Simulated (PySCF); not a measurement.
**C₃H₁₂N₂Si₂: NMR shielding calculation**

- system: C₃H₁₂N₂Si₂
- method: GIAO CAM-B3LYP/pcSseg-1 NMR shielding, non-relativistic, gas phase (PySCF 2.14.0)

The geometry comes from this level: GFN2-xTB. It belongs to a series of runs on one base structure; here: CAM-B3LYP/pcSseg-1; grid level 3; damp 0.3. Figures and captions count atoms from 1; the log counts them from 0 in places.

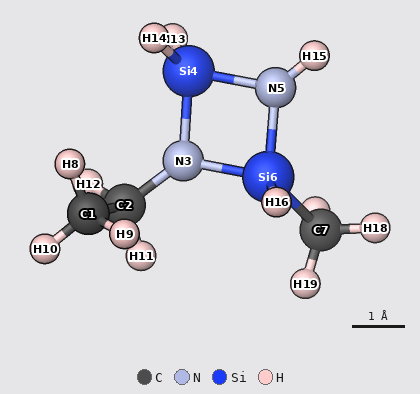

Fig. 1: The structure (ball-and-stick view, seen at a tilt; atoms are numbered from 1 in the order of the input).

**Input file**
```
{"job": {"kind": "nmr", "xc": "CAM-B3LYP", "basis": "pcSseg-1", "pop": true, "grid": 3, "scf": {"damp": 0.3}}, "charge": 0, "multiplicity": 1}
C     -2.176277    -0.782352    -1.094746
C     -1.215344     0.406008    -1.040437
N     -0.330610     0.350763     0.084422
Si    -0.605605     0.728846     1.762083
N      0.987069     0.062497     1.959582
Si     1.180071    -0.494966     0.318868
C      2.656408     0.187657    -0.641297
H     -2.800812    -0.789722    -0.204933
H     -1.610074    -1.709871    -1.125778
H     -2.811856    -0.721482    -1.975251
H     -0.619349     0.428874    -1.959600
H     -1.797325     1.333876    -0.990753
H     -0.719264     2.163802     2.007999
H     -1.652128    -0.042582     2.433389
H      1.521584    -0.118995     2.787340
H      1.094732    -1.956783     0.191800
H      2.729201     1.266438    -0.551271
H      3.581189    -0.244256    -0.273708
H      2.578585    -0.058500    -1.695169
```

The first line tells a small driver script what to run in PySCF; the rest is the geometry in Å.

Run on 1 CPU thread, shared host.

Run as:
```bash
OMP_NUM_THREADS=1 python <driver script> task.json out
```

**The program's output**
```
damping 0.30 in the first 6 cycles
final grid: 226216 points
cycle   1  E = -809.8639034812  dE =  8.750e-01  |g| = 6.661e-01  |ddm| = 3.854e+00
cycle   2  E = -809.9313628318  dE = -6.746e-02  |g| = 3.816e-01  |ddm| = 7.887e-01
cycle   3  E = -809.9518180152  dE = -2.046e-02  |g| = 2.271e-01  |ddm| = 4.804e-01
cycle   4  E = -809.9586182091  dE = -6.800e-03  |g| = 1.348e-01  |ddm| = 2.715e-01
cycle   5  E = -809.9609850677  dE = -2.367e-03  |g| = 8.126e-02  |ddm| = 1.649e-01
cycle   6  E = -809.9601332898  dE =  8.518e-04  |g| = 1.040e-01  |ddm| = 1.388e-01
cycle   7  E = -809.9587221781  dE =  1.411e-03  |g| = 1.346e-01  |ddm| = 1.779e-01
cycle   8  E = -809.9622983668  dE = -3.576e-03  |g| = 1.972e-03  |ddm| = 9.822e-02
cycle   9  E = -809.9622991040  dE = -7.371e-07  |g| = 5.794e-04  |ddm| = 1.721e-03
cycle  10  E = -809.9622991706  dE = -6.668e-08  |g| = 1.293e-04  |ddm| = 5.235e-04
cycle  11  E = -809.9622991748  dE = -4.168e-09  |g| = 2.521e-05  |ddm| = 1.355e-04
cycle  12  E = -809.9622991750  dE = -2.278e-10  |g| = 4.642e-06  |ddm| = 5.017e-05
converged SCF energy = -809.9622991750

GIAO shielding tensors (ppm)
atom      isotropic    diamagn.    paramagn.     s11        s22        s33       span
  0 C      161.689     247.225     -85.536    143.106    158.560    183.401     40.295
  1 C      144.293     240.077     -95.783    122.101    143.416    167.363     45.262
  2 N      220.222     331.324    -111.101    181.487    219.425    259.756     78.269
  3 Si     369.550     882.083    -512.533    341.165    357.505    409.979     68.814
  4 N      252.096     324.694     -72.598    212.645    255.682    287.961     75.315
  5 Si     347.905     881.896    -533.991    294.396    371.718    377.599     83.203
  6 C      181.203     254.405     -73.202    170.268    178.593    194.749     24.482
  7 H       30.524      30.599      -0.075     26.848     29.498     35.226      8.378
  8 H       30.566      31.259      -0.693     26.877     29.982     34.839      7.962
  9 H       30.794      28.451       2.343     26.764     27.546     38.071     11.307
 10 H       28.955      31.459      -2.504     23.027     29.686     34.152     11.125
 11 H       28.888      30.303      -1.415     23.284     28.663     34.717     11.433
 12 H       26.383      30.807      -4.424     23.200     23.618     32.332      9.131
 13 H       26.162      30.965      -4.803     23.078     24.151     31.256      8.179
 14 H       32.039      32.159      -0.120     24.410     26.599     45.108     20.699
 15 H       26.055      31.363      -5.308     22.843     24.452     30.870      8.027
 16 H       31.438      31.927      -0.489     27.336     29.421     37.557     10.221
 17 H       31.571      29.055       2.516     27.805     28.651     38.257     10.452
 18 H       31.443      31.876      -0.433     27.346     29.434     37.550     10.204
```

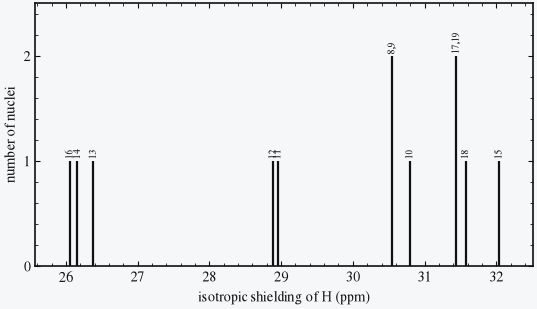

Fig. 2: Isotropic shieldings of the hydrogen nuclei in this fixed geometry, labelled by atom number; shielding grows to the right, so chemical shift grows to the left. The least shielded is H16 (26.1 ppm), the most shielded H15 (32.0 ppm).

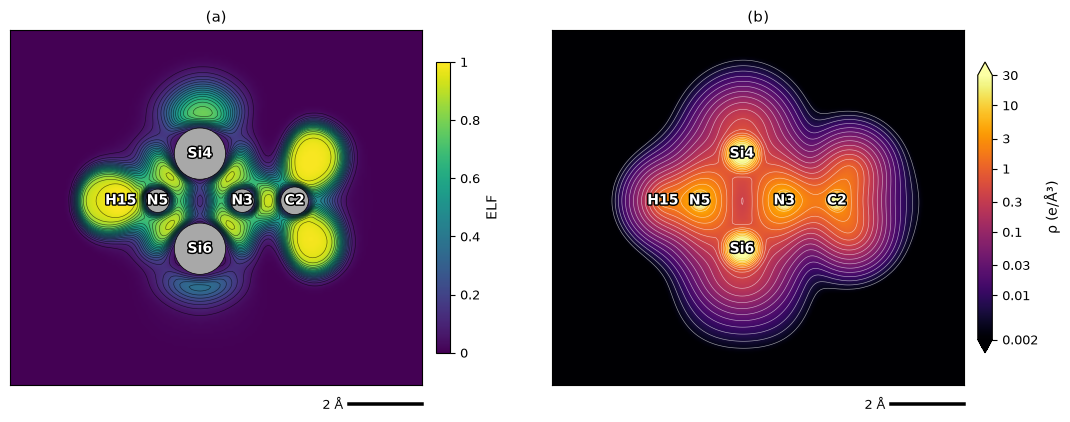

Fig. 3: (a) electron localisation function; (b) total electron density on the plane of atoms N3, Si6 and N5. Grey discs, where drawn, cover atomic cores. The section cuts through C, N, Si and H sites. C–N (1.43 Å): ρ at the midpoint is about 2 e/Å³; the ELF peaks at about 0.95 between the atoms (localised, shared-pair bonding). N–H (1.00 Å): ρ is about 2.8 e/Å³ halfway, with its minimum of 2.3 e/Å³ about 0.7 Å from N; the ELF climbs to about 1 towards the hydrogen, as it does in any bond to H; a covalent bond by its length.

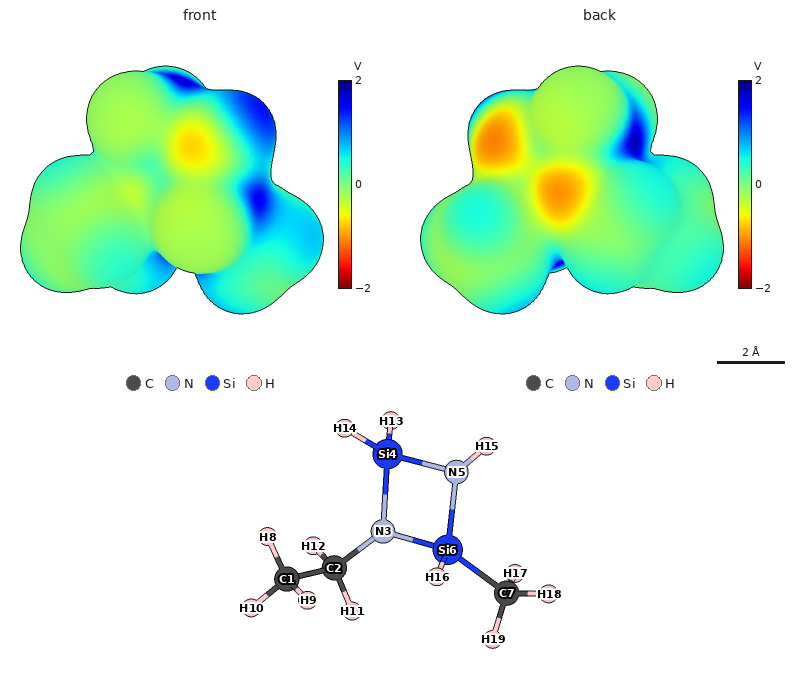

Fig. 4: The molecular electrostatic potential painted on the density surface at 0.002 e/bohr³, seen face on and from behind; the colour scale runs from red (negative) to blue (positive). The bare structure is drawn below in the same view. Its dipole moment is 0.40 D.

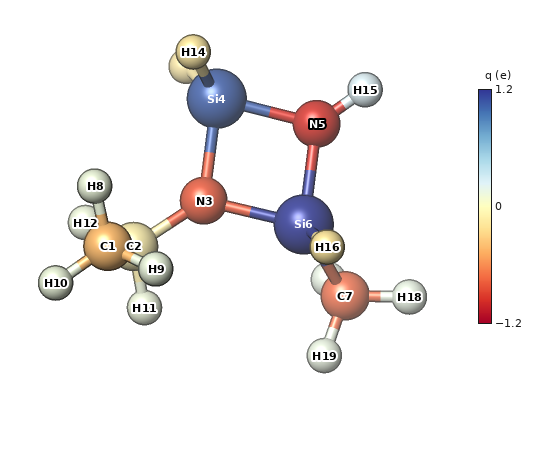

Fig. 5: IAO charges, as the colour of each atom (ball-and-stick view, seen at a tilt; atoms are numbered from 1 in the order of the input). By element: C −0.74 to −0.12, N −0.97 to −0.80, Si +1.05 to +1.17 and H −0.18 to +0.25 e.

**Summary**

- outcome: converged
- total energy: −809.962299 hartree
- HOMO: −7.69 eV
- LUMO: 1.04 eV
- dipole moment: 0.40 D
- isotropic shielding, C: 144.3 to 181.2 ppm
- isotropic shielding, N: 220.2 to 252.1 ppm
- isotropic shielding, Si: 347.9 to 369.5 ppm
- isotropic shielding, H: 26.1 to 32.0 ppm
- wall time: 72 s
- peak memory: 1 GiB

Settings chosen away from the usual ones: CAM-B3LYP/pcSseg-1; grid level 3; damp 0.3.

Hardware: one thread of Arm Neoverse V1. The machine was shared with other jobs.
